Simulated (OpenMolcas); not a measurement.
# C₃H₃N: single-point calculation

C₃H₃N (E-propargylimine), computed with HF/ANO-S-MB, RHF (OpenMolcas 26.06).

The geometry comes from this level: PBE0-D4/def2-TZVP.

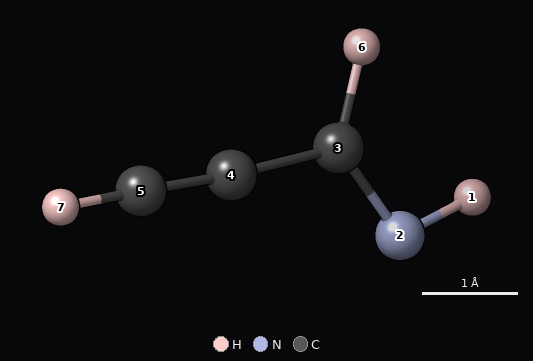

The structure (ball-and-stick view, seen at an oblique angle; atoms are numbered from 1 in the order of the input). Bond lengths as drawn: C–C 1.20 to 1.43 Å, C–H 1.06 to 1.10 Å, C–N 1.27 Å and H–N 1.02 Å.

Input file:
```
>>> EXPORT MOLCAS_PRINT=2
&GATEWAY
Coord
7
angstrom
H        0.841710      -2.014980       1.203370
N        0.102900      -1.529480       0.695820
C        0.496610      -0.371020       0.360310
C       -0.343680       0.528040      -0.365300
C       -0.996310       1.332180      -0.974190
H        1.491240       0.025700       0.594490
H       -1.592480       2.029580      -1.514510
Basis
ANO-S-MB
Group
NoSym
&SEWARD
&SCF
PrOrbitals
1 1
```

Machine: 1 thread of Arm Neoverse V1, 24 GiB of memory available, shared host.

Launch command:
```bash
export MOLCAS_MEM=1860
pymolcas step1.input > step1.log
```

The program's output:
```
--- Start Module: gateway ---

                                              &GATEWAY

                       available to each process: 1.9 GB of memory, 1 thread

++    Symmetry information:
      ---------------------

                    Character Table for C1

                             E
                    a        1  x, y, xy, Rz, z, xz, Ry, yz, Rx, I
--

++    Basis set information:
      ----------------------

      Basis set label: H.ANO-S...1S.

      Electronic valence basis set:
      ------------------
      Associated Effective Charge   1.000000 au
      Associated Actual Charge      1.000000 au
      Nuclear Model: Point charge

      Shell  nPrim  nBasis  Cartesian Spherical Contaminant
         s       7       1        X

      Basis set label: N.ANO-S...2S1P.

      Electronic valence basis set:
      ------------------
      Associated Effective Charge   7.000000 au
      Associated Actual Charge      7.000000 au
      Nuclear Model: Point charge

      Shell  nPrim  nBasis  Cartesian Spherical Contaminant
         s      10       2        X
         p       6       1        X

      Basis set label: C.ANO-S...2S1P.

      Electronic valence basis set:
      ------------------
      Associated Effective Charge   6.000000 au
      Associated Actual Charge      6.000000 au
      Nuclear Model: Point charge

      Shell  nPrim  nBasis  Cartesian Spherical Contaminant
         s      10       2        X
         p       6       1        X

      Basis set label: H.ANO-S...1S.

      Electronic valence basis set:
      ------------------
      Associated Effective Charge   1.000000 au
      Associated Actual Charge      1.000000 au
      Nuclear Model: Point charge

      Shell  nPrim  nBasis  Cartesian Spherical Contaminant
         s       7       1        X
--

++    Molecular structure info:
      -------------------------

                    ************************************************
                    **** Cartesian Coordinates / bohr, angstrom ****
                    ************************************************

     Center  Label                x              y              z                     x              y              z
        1      H1               1.590601      -3.807760       2.274040              0.841710      -2.014980       1.203370
        2      N2               0.194453      -2.890298       1.314909              0.102900      -1.529480       0.695820
        3      C3               0.938457      -0.701126       0.680887              0.496610      -0.371020       0.360310
        4      C4              -0.649461       0.997851      -0.690317             -0.343680       0.528040      -0.365300
        5      C5              -1.882753       2.517455      -1.840952             -0.996310       1.332180      -0.974190
        6      H6               2.818035       0.048566       1.123423              1.491240       0.025700       0.594490
        7      H7              -3.009351       3.835350      -2.862009             -1.592480       2.029580      -1.514510

                    ***************************************
                    *    InterNuclear Distances / bohr    *
                    ***************************************

               1 H1            2 N2            3 C3            4 C4            5 C5            6 H6
    1 H1       0.000000
    2 N2       1.926369        0.000000
    3 C3       3.551704        2.397499        0.000000
    4 C4       6.074470        4.455427        2.699668        0.000000
    5 C5       8.306967        6.596821        4.967712        2.270279        0.000000
    6 H6       4.207347        3.944208        2.071398        4.026702        6.081147        0.000000
    7 H7      10.293479        8.540805        6.979751        4.282141        2.012120        8.011357

               7 H7
    7 H7       0.000000

                    *******************************************
                    *    InterNuclear Distances / angstrom    *
                    *******************************************

               1 H1            2 N2            3 C3            4 C4            5 C5            6 H6
    1 H1       0.000000
    2 N2       1.019391        0.000000
    3 C3       1.879481        1.268702        0.000000
    4 C4       3.214471        2.357710        1.428603        0.000000
    5 C5       4.395858        3.490887        2.628800        1.201380        0.000000
    6 H6       2.226432        2.087185        1.096137        2.130839        3.218004        0.000000
    7 H7       5.447074        4.519600        3.693525        2.266011        1.064768        4.239427

               7 H7
    7 H7       0.000000

                    **************************************
                    *    Valence Bond Angles / degree    *
                    **************************************
                          Atom centers                 Phi
                      1 H1       2 N2       3 C3       109.98
                      2 N2       3 C3       4 C4       121.76
                      2 N2       3 C3       6 H6       123.75
                      4 C4       3 C3       6 H6       114.49
                      3 C3       4 C4       5 C5       176.55
                      4 C4       5 C5       7 H7       178.74

           ***************************************************************
           *              Valence Dihedral Angles / degree               *
           ***************************************************************
                    Atom centers                       Phi1     Phi2     Theta
           1 H1       2 N2       3 C3       4 C4        109.98   121.76   180.00
           1 H1       2 N2       3 C3       6 H6        109.98   123.75    -0.00
           2 N2       3 C3       4 C4       5 C5        121.76   176.55  -179.96
           5 C5       4 C4       3 C3       6 H6        176.55   114.49     0.04
           3 C3       4 C4       5 C5       7 H7        176.55   178.74   179.95
--

            Nuclear Potential Energy             90.45368007 au

--- Stop Module: gateway /rc=_RC_ALL_IS_WELL_ ---

--- Start Module: seward ---

                                              &SEWARD

                       available to each process: 1.9 GB of memory, 1 thread

               SEWARD will generate:
                  Multipole Moment integrals up to order  2
                  Kinetic Energy integrals
                  Nuclear Attraction integrals (point charge)
                  One-Electron Hamiltonian integrals
                  Velocity integrals
                  Orbital angular momentum around ( -0.2827  -0.1250  -0.0613 )
                  Velocity quadrupole around ( -0.2827  -0.1250  -0.0613 )
                  Two-Electron Repulsion integrals

                   Integrals are discarded if absolute value <: 1.00E-14
                   Integral cutoff threshold is set to       <: 1.00E-16

            Nuclear Potential Energy             90.45368007 au

      Basis set specifications :
      Symmetry species         a
      Basis functions           23

--- Stop Module: seward /rc=_RC_ALL_IS_WELL_ ---

--- Start Module: scf ---

                                                &SCF

                       available to each process: 1.9 GB of memory, 1 thread

++    Input section:
      --------------

      Header of the integral files:

      Cartesian coordinates in angstrom:
      -----------------------------------------------------
      No.  Label        X            Y            Z
      -----------------------------------------------------
       1   H1         0.84171000  -2.01498000   1.20337000
       2   N2         0.10290000  -1.52948000   0.69582000
       3   C3         0.49661000  -0.37102000   0.36031000
       4   C4        -0.34368000   0.52804000  -0.36530000
       5   C5        -0.99631000   1.33218000  -0.97419000
       6   H6         1.49124000   0.02570000   0.59449000
       7   H7        -1.59248000   2.02958000  -1.51451000
      -----------------------------------------------------
      Nuclear repulsion energy =   90.45368007
--

++    Orbital specifications:
      -----------------------

      Symmetry species               1
                                     a
      Frozen orbitals                0
      Occupied orbitals             14
      Secondary orbitals             9
      Deleted orbitals               0
      Total number of orbitals      23
      Number of basis functions     23
--

      Molecular charge                           0.000

++    Optimization specifications:
      ----------------------------

      SCF Algorithm: Conventional
      Minimized density differences are used
      Number of density matrices in core                 5
      Maximum number of NDDO SCF iterations            400
      Maximum number of HF SCF iterations              400
      Threshold for SCF energy change             1.00E-09
      Threshold for density matrix                1.00E-04
      Threshold for Fock matrix                   1.50E-04
      Threshold for linear dependence             1.00E-09
      Threshold at which DIIS is turned on        1.50E-01
      Maximum depth in the DIIS procedure                5
      Maximum depth in the BFGS Hessian update          30
      Threshold at which QNR/C2DIIS is turned on  7.50E-02
      Threshold for Norm(delta) (QNR/C2DIIS)      1.00E-03
      All orbitals punched on: SCFORB
--

      Input vectors read from INPORB
      Orbital file label: *Guess orbitals

++ Convergence information
                                   SCF        iterations: Energy and convergence statistics

Iter     Tot. SCF        One-elec.       Two-elec.     Energy      Max Dij or  Max Fij      DNorm      TNorm      AccCon     Time
         Energy          Energy          Energy        Change      Delta Norm                                                in Sec.
   1  -169.060848635  -401.053047070   141.538518361   0.00E+00    4.10E-01*   1.29E-01*    6.95E+00   5.13E+01   None         0.
   2  -169.264247564  -402.721327950   143.003400313  -2.03E-01*   2.52E-01*   7.07E-02*    2.17E+00   5.16E+01   EDIIS        0.
   3  -169.295209412  -402.766566780   143.017677294  -3.10E-02*   9.38E-02*   4.19E-02*    7.14E-01   5.16E+01   EDIIS        0.
   4  -169.309002075  -402.944117118   143.181434970  -1.38E-02*   2.72E-02*   1.25E-02*    1.66E-01   5.16E+01   c2DIIS       0.
   5  -169.312600239  -402.850034767   143.083754454  -3.60E-03*   6.79E-03*   2.67E-03*    5.61E-02   5.16E+01   QNRc2DIIS    0.
   6  -169.312683064  -402.879312133   143.112948995  -8.28E-05*   5.17E-03*   2.25E-03*    1.62E-02   5.16E+01   QNRc2DIIS    0.
   7  -169.312722122  -402.872121917   143.105719721  -3.91E-05*   4.20E-03*   8.47E-04*    3.99E-03   5.16E+01   QNRc2DIIS    0.
   8  -169.312731831  -402.868579624   143.102167719  -9.71E-06*   6.76E-04    4.24E-04*    2.15E-03   5.16E+01   QNRc2DIIS    0.
   9  -169.312732932  -402.868261244   143.101848239  -1.10E-06*   8.54E-04    1.72E-04*    3.07E-04   5.16E+01   QNRc2DIIS    0.
  10  -169.312733535  -402.868607518   143.102193910  -6.03E-07*   1.73E-04    5.02E-05     2.22E-04   5.16E+01   QNRc2DIIS    0.
  11  -169.312733562  -402.868680880   143.102267245  -2.67E-08*   1.16E-05    3.26E-06     1.45E-04   5.16E+01   QNRc2DIIS    0.
  12  -169.312733562  -402.868672820   143.102259185  -2.36E-10    4.16E-06    9.70E-07     3.04E-05   5.16E+01   QNRc2DIIS    0.

       Convergence after  12 Iterations
--

 *****************************************************************************************************************************
 *                                             SCF/KS-DFT Program, Final results                                             *
 *                                                       Final Results                                                       *
 *****************************************************************************************************************************

::    Total SCF energy                               -169.3127335618
      One-electron energy                            -402.8686728203
      Two-electron energy                             143.1022591847
      Nuclear repulsion energy                         90.4536800738
      Kinetic energy (interpolated)                   167.4768633160
      Virial theorem                                    1.0109619335
      Total spin, S(S+1)                                0.0000000000
      Total spin, S                                     0.0000000000
      Max non-diagonal density matrix element           0.0000039221
      Max non-diagonal Fock matrix element              0.0000004980

      All orbitals with orbital energies smaller than  E(LUMO)+0.5 are printed

++    Molecular orbitals:
      -------------------

      Title: SCF orbitals

      Molecular orbitals for symmetry species 1: a

          Orbital            1         2         3         4         5         6         7         8         9        10
          Energy          -15.7371  -11.5622  -11.5258  -11.5153   -1.3461   -1.1585   -0.9941   -0.8068   -0.7819   -0.7542
          Occ. No.          2.0000    2.0000    2.0000    2.0000    2.0000    2.0000    2.0000    2.0000    2.0000    2.0000

          Orbital           11        12        13        14        15        16        17        18        19        20
          Energy           -0.5991   -0.5373   -0.5188   -0.4950    0.0259    0.1314    0.2328    0.3463    0.4190    0.4932
          Occ. No.          2.0000    2.0000    2.0000    2.0000    0.0000    0.0000    0.0000    0.0000    0.0000    0.0000

--

++    Molecular charges:
      ------------------

      Mulliken charges per centre and basis function type
      ---------------------------------------------------

                H1      N2      C3      C4      C5      H6      H7
      1s       0.6673  2.0004  2.0002  2.0001  2.0001  0.7495  0.7033
      2s       0.0000  1.6632  1.1037  1.0021  1.1205  0.0000  0.0000
      2px      0.0000  1.5488  1.1100  1.0114  1.0506  0.0000  0.0000
      2pz      0.0000  1.0375  1.0113  1.0214  1.0349  0.0000  0.0000
      2py      0.0000  1.1479  0.9206  1.0208  1.0745  0.0000  0.0000
      Total    0.6673  7.3978  6.1458  6.0557  6.2807  0.7495  0.7033

      N-E      0.3327 -0.3978 -0.1458 -0.0557 -0.2807  0.2505  0.2967

      Total electronic charge=   28.000000

      Total            charge=   -0.000000
--

++    Static properties:
      ------------------

      LoProp Charges per center

                   H1       N2       C3       C4       C5       H6       H7
      Nuclear      1.0000   7.0000   6.0000   6.0000   6.0000   1.0000   1.0000
      Electronic  -0.7663  -7.2485  -6.0757  -6.0581  -6.1979  -0.8543  -0.7992

      Total        0.2337  -0.2485  -0.0757  -0.0581  -0.1979   0.1457   0.2008
--

++    Natural Bond Order analysis
      ---------------------------
      Based on LoProp computed density
      -------------------------------------------------------------------------------------
      Atom A       Atom B       Bond Order
      -------------------------------------------------------------------------------------
      NBO located      0.997 non-bonded electrons on atom N2
      NBO located      0.996 non-bonded electrons on atom C3
      NBO located      0.912 non-bonded electrons on atom C3
      NBO located      0.993 non-bonded electrons on atom C4
      NBO located      0.995 non-bonded electrons on atom C5
      NBO located      0.907 non-bonded electrons on atom C5
      The remaining   10.831 electrons are to be considered as diffuse
--

++    Molecular properties:
      ---------------------

      Charge (e):
                      =   -0.0000
      Dipole Moment (debye):
      Origin of the operator (angstrom)=   -0.1496   -0.0661   -0.0325
                   X=  1.9532E+00               Y=  4.9046E-01               Z=  5.8320E-01           Total=  2.0966E+00
      Quadrupole Moment (debye*angstrom):
      Origin of the operator (angstrom)=   -0.1496   -0.0661   -0.0325
                  XX= -2.7052E+01              XY= -5.3116E+00              XZ=  4.3097E+00              YY= -2.8357E+01
                  YZ= -3.7455E+00              ZZ= -2.8721E+01
      In traceless form (debye*angstrom)
                  XX=  1.4867E+00              XY= -7.9674E+00              XZ=  6.4645E+00              YY= -4.7038E-01
                  YZ= -5.6182E+00              ZZ= -1.0163E+00
--

--- Stop Module: scf /rc=_RC_ALL_IS_WELL_ ---

.##################.
.# Happy landing! #.
.##################.

    Timing: Wall=1.64 User=1.36 System=0.27
```

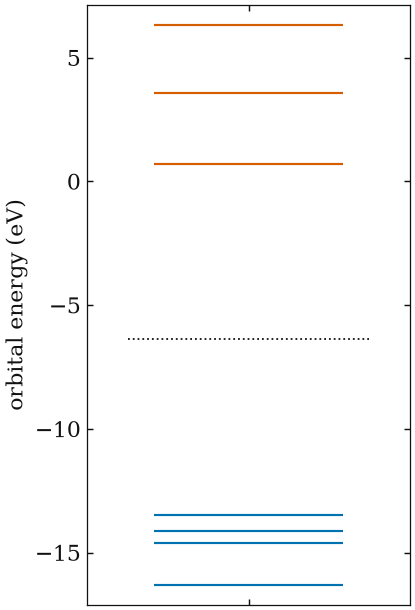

Orbital energies near the frontier; the dotted line parts filled from empty levels, and levels within 0.02 eV of each other stand side by side. Highest filled −13.47 eV, lowest empty 0.70 eV, 14.17 eV apart.

Summary:

```json
{"quantity": "outcome", "value": "converged"}
{"quantity": "total energy", "value": "−169.312734 hartree"}
{"quantity": "basis functions", "value": "23"}
{"quantity": "HOMO", "value": "−13.47 eV"}
{"quantity": "LUMO", "value": "0.70 eV"}
{"quantity": "dipole moment", "value": "2.10 debye"}
{"quantity": "wall time", "value": "1.9 s"}
{"quantity": "peak memory", "value": "0.37 GiB"}
```
